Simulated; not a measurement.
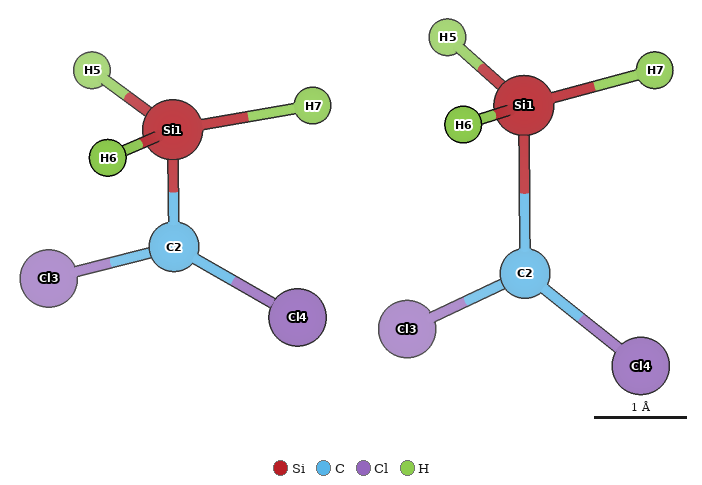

Two geometries of CH3Cl2Si (charge +1), drawn at one scale. One is the start of a relaxation, the other its converged end. A ball-and-stick model, seen at a tilt.

The calculation used an electronic-structure code, RKS PBE-D4/def2-SVP. Settings: force threshold 0.03 eV/Å; at most 250 steps.

**Which of the two is the end point?**

The right one is the relaxed one. The largest moves after the best rigid fit, 0.58 Å, are those of Cl3 and Cl4. By element the largest moves are Cl 0.58 Å, H 0.42 Å, C 0.31 Å, Si 0.28 Å. Near-neighbour distances that change, for instance: Si1–Cl3 2.477 → 3.150 Å, Si1–C2 1.366 → 1.956 Å, Si1–H6 1.591 → 1.503 Å, Si1–H5 1.561 → 1.492 Å. Bond angles that change, for instance: Cl3–C2–Cl4 137.7° → 118.5°, Si1–C2–Cl3 111.1° → 120.7°, C2–Si1–H5 99.2° → 105.1°. After 6 accepted moves (7 points after the start) the energy has fallen by 185.0 kcal/mol. Largest force component: 31 eV/Å at the start, 0.0047 eV/Å at the end. The line search rejected the trial step at point 4 of the run, counted from 0.

Cost: a run of the calculation behind this (7 atoms in its input) took 12 s on 2 threads of Arm Neoverse V2. The command was `dft run in.yaml --threads 2 --pin off --events-out ev --progress --plain --max-ram 4352MiB`. The host was shared with other jobs. The program was a development build.
